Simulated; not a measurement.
# Single-point calculation of ThSb

The run: single-point calculation of ThSb (Pm-3m, 2 atoms in the cell). Method and program: DFT, r2SCAN, plane waves, PAW.

The structure was built on a prototype by a generator; it need not be a known phase. The run did not end well.

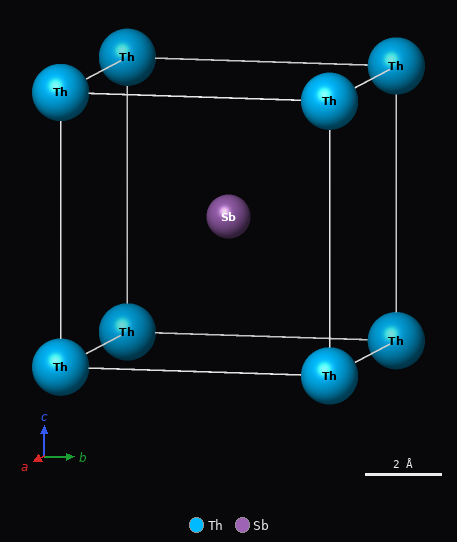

*The input geometry (ball-and-stick view of the cell of the calculation, seen slightly off an axis).*

The input:
```yaml
crystal:
  lattice:
    - [7.301916, 0.0, 0.0]
    - [0.0, 7.301916, 0.0]
    - [0.0, 0.0, 7.301916]
  atoms:
    - { symbol: Th, position: [0.0, 0.0, 0.0] }
    - { symbol: Sb, position: [0.5, 0.5, 0.5] }
basis:
  ecutwfc: 500
  ecutrho_ratio: 4
kpoints:
  mp_grid: { grid: [10, 10, 10] }
hamiltonian:
  xc: r2scan
scf:
  occupations: { method: gaussian, width: 0.05 }
  max_iter: 100
output:
  forces: true
  stress: true
```

Machine: 2 threads of an x86-64 CPU, shared host.

Run as:
```bash
dft run input.yaml --threads 2 --pin off --max-ram 3072MiB --backend cpu --events-out ev --progress --plain --runs-dir out
```

Output:
```
Engine: dft, x86_64-unknown-linux-gnu
Pseudopotentials: kind: paw
Pseudopotential: Th, paw, valence charge 12, recommended cutoff 500 eV (meta_gga), Th.paw
Pseudopotential: Sb, paw, valence charge 15, recommended cutoff 500 eV (meta_gga), Sb.paw
Functional definition: r2SCAN
  parameter k0 = 0.174
  parameter k1 = 0.065
  parameter a1 = 4.9479
  exchange = r2scan_x(k0 = k0, k1 = k1, a1 = a1)
  correlation = r2scan_c
Crystal: 2 atoms, lattice volume = 389.323 Å³
Basis set: ecut = 500 eV, 9843 PW (Γ), exchange–correlation on 216×216×216 points (64 copies of the dense FFT grid, shifted against one another)
Bands: 18, of which v1, the nominal top of the filled ones, is band 14 counted from 1 (13 counted from 0)
Symmetry: 48 space group operations
Space group: Pm-3m (ITA 221), of the structure as read, at distance tolerance 7.3e-5 Å
k-points: 56 of 1000
Non-local potential: Th, projectors of the file, l = 0: 3, l = 1: 2, l = 2: 2, l = 3: 3
Non-local potential: Sb, projectors of the file, l = 0: 2, l = 1: 2, l = 2: 2, l = 3: 2
PAW form: soft (Blöchl's): semilocal exchange-correlation on the pseudo side does not see the compensation charge
PAW frozen core: Th, regenerated for the run's functional (the file was generated under x = pbe(κ = 0.804, μ = 0.2195149727645171), c = pbe(β = 0.06672455060314922))
PAW frozen core: Sb, regenerated for the run's functional (the file was generated under x = pbe(κ = 0.804, μ = 0.2195149727645171), c = pbe(β = 0.06672455060314922))
PAW one-centre angular grid: Th, 974 points (default); XC on 160 Gauss nodes
PAW one-centre angular grid: Sb, 590 points (default); XC on 160 Gauss nodes
Initial density: superposition of atomic densities (neutral atoms: chi_scale 0, normalization atom), corrected by the library's trained network
Initial wavefunctions: pseudopotential atomic-orbital guess
Functional: x = r2scan, c = r2scan; τ floored in thin density (d = 2e-4 eV/Å³)
SCF iter   1: F=—  HF=-19737.409905 eV  |F-HF|=—  |Δ(HF+E_count)|=         —  Δρ=3.14e-2  dr2=3.35e1  dr2_τ=1.27e-1  ethr=1.77e-3  ⟨swp⟩=3.5  Hψ=3508  notcnv=0
preconditioner: auto → LDOS  [metal: Δε(μ)=0.003 eV  Ē_g=2.114 eV  σ=0.050 eV  W_gap=0.04  n_scr=32 (ndim 8)  ℏωp=5.0 eV  f_vac=0.376  D(μ)=12.72/eV (n_scr^D=80)  β→1.0]
SCF iter   2: F=—  HF=-19748.963285 eV  |F-HF|=—  |Δ(HF+E_count)|=    1.16e1  Δρ=1.65e-1  dr2=2.59e2  dr2_τ=6.04e0  ethr=1.77e-3  ⟨swp⟩=5.0  Hψ=3193  notcnv=0  defer=3  recentre
SCF iter   3: F=—  HF=-19735.408625 eV  |F-HF|=—  |Δ(HF+E_count)|=    1.36e1  Δρ=2.53e-2  dr2=2.17e1  dr2_τ=1.08e-1  ethr=1.77e-3  ⟨swp⟩=4.6  Hψ=3979  notcnv=0
SCF iter   4: F=—  HF=-19733.049216 eV  |F-HF|=—  |Δ(HF+E_count)|=    2.36e0  Δρ=1.37e-2  dr2=3.98e0  dr2_τ=8.78e-2  ethr=1.77e-3  ⟨swp⟩=6.1  Hψ=2897  notcnv=0  defer=6
SCF iter   5: F=—  HF=-19734.131358 eV  |F-HF|=—  |Δ(HF+E_count)|=    1.08e0  Δρ=9.69e-2  dr2=1.18e2  dr2_τ=1.90e0  ethr=1.77e-3  ⟨swp⟩=4.8  Hψ=9334  notcnv=0  recentre
automatic band count: the SCF goes on with 22 bands, as 18 were too few: the levels above may hold too much charge
SCF iter   6: F=—  HF=-19733.594570 eV  |F-HF|=—  |Δ(HF+E_count)|=   5.37e-1  Δρ=1.85e-2  dr2=8.25e0  dr2_τ=7.87e-2  ethr=1.77e-3  ⟨swp⟩=3.0  Hψ=2534  notcnv=0  defer=10
SCF iter   7: F=—  HF=-19733.321451 eV  |F-HF|=—  |Δ(HF+E_count)|=   2.73e-1  Δρ=1.51e-2  dr2=1.48e0  dr2_τ=4.09e-2  ethr=1.77e-3  ⟨swp⟩=2.0  Hψ=1482  notcnv=0
SCF iter   8: F=—  HF=-19733.843876 eV  |F-HF|=—  |Δ(HF+E_count)|=   5.22e-1  Δρ=2.08e-2  dr2=7.66e0  dr2_τ=9.61e-2  ethr=1.77e-3  ⟨swp⟩=2.5  Hψ=2339  notcnv=0  defer=55  recentre
SCF iter   9: F=—  HF=-19733.607635 eV  |F-HF|=—  |Δ(HF+E_count)|=   2.36e-1  Δρ=1.83e-2  dr2=3.31e0  dr2_τ=6.52e-2  ethr=1.77e-3  ⟨swp⟩=1.0  Hψ=1177  notcnv=0  defer=55
SCF iter  10: F=—  HF=-19733.559471 eV  |F-HF|=—  |Δ(HF+E_count)|=   4.82e-2  Δρ=1.80e-2  dr2=3.61e0  dr2_τ=6.37e-2  ethr=1.77e-3  ⟨swp⟩=1.7  Hψ=1494  notcnv=0  defer=95
SCF iter  11: F=—  HF=-19733.502022 eV  |F-HF|=—  |Δ(HF+E_count)|=   5.74e-2  Δρ=1.74e-2  dr2=3.45e0  dr2_τ=5.95e-2  ethr=1.77e-3  ⟨swp⟩=1.6  Hψ=1248  notcnv=0  defer=108
SCF iter  12: F=—  HF=-19733.356530 eV  |F-HF|=—  |Δ(HF+E_count)|=   1.45e-1  Δρ=1.53e-2  dr2=1.97e0  dr2_τ=4.19e-2  ethr=1.77e-3  ⟨swp⟩=1.6  Hψ=1185  notcnv=0  defer=108
SCF iter  13: F=—  HF=-19733.297718 eV  |F-HF|=—  |Δ(HF+E_count)|=   5.88e-2  Δρ=1.45e-2  dr2=1.20e0  dr2_τ=3.22e-2  ethr=1.77e-3  ⟨swp⟩=2.0  Hψ=1508  notcnv=0  defer=99
SCF iter  14: F=—  HF=-19733.242180 eV  |F-HF|=—  |Δ(HF+E_count)|=   5.55e-2  Δρ=1.50e-2  dr2=3.78e0  dr2_τ=4.65e-2  ethr=1.77e-3  ⟨swp⟩=3.5  Hψ=2767  notcnv=0  defer=21  recentre
SCF iter  15: F=—  HF=-19733.255156 eV  |F-HF|=—  |Δ(HF+E_count)|=   1.30e-2  Δρ=1.54e-2  dr2=4.00e0  dr2_τ=4.36e-2  ethr=1.77e-3  ⟨swp⟩=1.4  Hψ=1410  notcnv=0
SCF iter  16: F=—  HF=-19733.076804 eV  |F-HF|=—  |Δ(HF+E_count)|=   1.78e-1  Δρ=1.02e-2  dr2=8.57e-1  dr2_τ=2.87e-2  ethr=1.77e-3  ⟨swp⟩=3.0  Hψ=2712  notcnv=0
SCF iter  17: F=—  HF=-19734.828913 eV  |F-HF|=—  |Δ(HF+E_count)|=    1.75e0  Δρ=1.03e-1  dr2=1.25e2  dr2_τ=2.25e0  ethr=1.77e-3  ⟨swp⟩=3.7  Hψ=3444  notcnv=0  defer=18  recentre
SCF iter  18: F=—  HF=-19733.350453 eV  |F-HF|=—  |Δ(HF+E_count)|=    1.48e0  Δρ=1.55e-2  dr2=2.85e0  dr2_τ=4.62e-2  ethr=1.77e-3  ⟨swp⟩=4.6  Hψ=4638  notcnv=0  defer=4
SCF iter  19: F=—  HF=-19733.275097 eV  |F-HF|=—  |Δ(HF+E_count)|=   7.54e-2  Δρ=1.43e-2  dr2=2.47e0  dr2_τ=3.88e-2  ethr=1.77e-3  ⟨swp⟩=2.2  Hψ=1527  notcnv=0  defer=3
SCF iter  20: F=—  HF=-19733.232025 eV  |F-HF|=—  |Δ(HF+E_count)|=   4.31e-2  Δρ=1.35e-2  dr2=2.16e0  dr2_τ=3.44e-2  ethr=1.77e-3  ⟨swp⟩=2.4  Hψ=1800  notcnv=0  defer=3
SCF iter  21: F=—  HF=-19733.277166 eV  |F-HF|=—  |Δ(HF+E_count)|=   4.51e-2  Δρ=1.42e-2  dr2=2.38e0  dr2_τ=3.80e-2  ethr=1.77e-3  ⟨swp⟩=2.4  Hψ=1635  notcnv=0  defer=3
SCF iter  22: F=-19731.125565 eV  HF=-19733.251147 eV  |F-HF|=2.13e0  |Δ(HF+E_count)|=   2.60e-2  Δρ=1.39e-2  dr2=2.33e0  dr2_τ=3.62e-2  ethr=1.77e-3  ⟨swp⟩=1.2  Hψ=1544  notcnv=0  defer=3
SCF iter  23: F=-19731.703721 eV  HF=-19733.169990 eV  |F-HF|=1.47e0  |Δ(HF+E_count)|=   8.12e-2  Δρ=1.21e-2  dr2=1.62e0  dr2_τ=2.71e-2  ethr=1.77e-3  ⟨swp⟩=4.0  Hψ=3316  notcnv=0  defer=3
SCF iter  24: F=-19731.967160 eV  HF=-19733.132852 eV  |F-HF|=1.17e0  |Δ(HF+E_count)|=   3.71e-2  Δρ=1.12e-2  dr2=1.30e0  dr2_τ=2.22e-2  ethr=1.77e-3  ⟨swp⟩=3.1  Hψ=2567  notcnv=0  defer=4
SCF iter  25: F=-19731.861713 eV  HF=-19733.062551 eV  |F-HF|=1.20e0  |Δ(HF+E_count)|=   7.03e-2  Δρ=1.03e-2  dr2=1.37e0  dr2_τ=1.38e-2  ethr=1.77e-3  ⟨swp⟩=4.3  Hψ=3520  notcnv=0  defer=7
SCF iter  26: F=-19622.419485 eV  HF=-19734.234439 eV  |F-HF|=1.12e2  |Δ(HF+E_count)|=    1.17e0  Δρ=1.02e-1  dr2=1.23e2  dr2_τ=2.20e0  ethr=1.77e-3  ⟨swp⟩=4.6  Hψ=3467  notcnv=0  defer=6  recentre
SCF iter  27: F=-19731.727677 eV  HF=-19733.194942 eV  |F-HF|=1.47e0  |Δ(HF+E_count)|=    1.04e0  Δρ=1.26e-2  dr2=1.63e0  dr2_τ=2.88e-2  ethr=1.77e-3  ⟨swp⟩=4.4  Hψ=3745  notcnv=0  defer=8
SCF iter  28: F=-19731.850395 eV  HF=-19733.188789 eV  |F-HF|=1.34e0  |Δ(HF+E_count)|=   6.15e-3  Δρ=1.22e-2  dr2=1.49e0  dr2_τ=2.74e-2  ethr=1.77e-3  ⟨swp⟩=2.8  Hψ=2297  notcnv=0  defer=8
SCF iter  29: F=-19731.594762 eV  HF=-19733.224033 eV  |F-HF|=1.63e0  |Δ(HF+E_count)|=   3.52e-2  Δρ=1.30e-2  dr2=1.80e0  dr2_τ=3.16e-2  ethr=1.77e-3  ⟨swp⟩=3.4  Hψ=2473  notcnv=0  defer=3
SCF iter  30: F=-19731.684805 eV  HF=-19733.206045 eV  |F-HF|=1.52e0  |Δ(HF+E_count)|=   1.80e-2  Δρ=1.27e-2  dr2=1.69e0  dr2_τ=2.98e-2  ethr=1.77e-3  ⟨swp⟩=1.5  Hψ=1721  notcnv=0
SCF iter  31: F=-19731.774860 eV  HF=-19733.196823 eV  |F-HF|=1.42e0  |Δ(HF+E_count)|=   9.22e-3  Δρ=1.25e-2  dr2=1.58e0  dr2_τ=2.86e-2  ethr=1.77e-3  ⟨swp⟩=1.1  Hψ=1496  notcnv=0
```

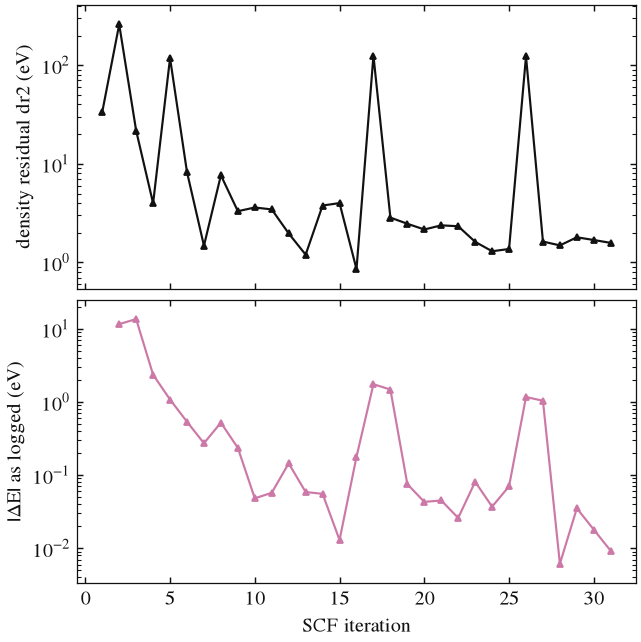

*Convergence of the self-consistent field: density residual dr2 and size of the energy change against the SCF iteration.*

The run ended after 31 iterations.

```
Mixer restart at iter 31: flushing history
```

What the run reported:

- outcome: stopped at the time limit
- space group (tolerance 0.01 Å): Pm-3m (221)
- wall time: 60 s (CPU time 1.9 min)
- peak memory: 1.4 GiB

What went wrong:

The input was spoiled on purpose: a lattice typed in bohr (`crystal.lattice`). Numbers in bohr are read as ångström, so the cell is 1.89 times too large and the atoms hardly bond. The run was cut off by its time limit, so the output is incomplete. The program warns: Warning: RAYON_NUM_THREADS=2 ignored (pool sized by the plan → 2); use --threads N.
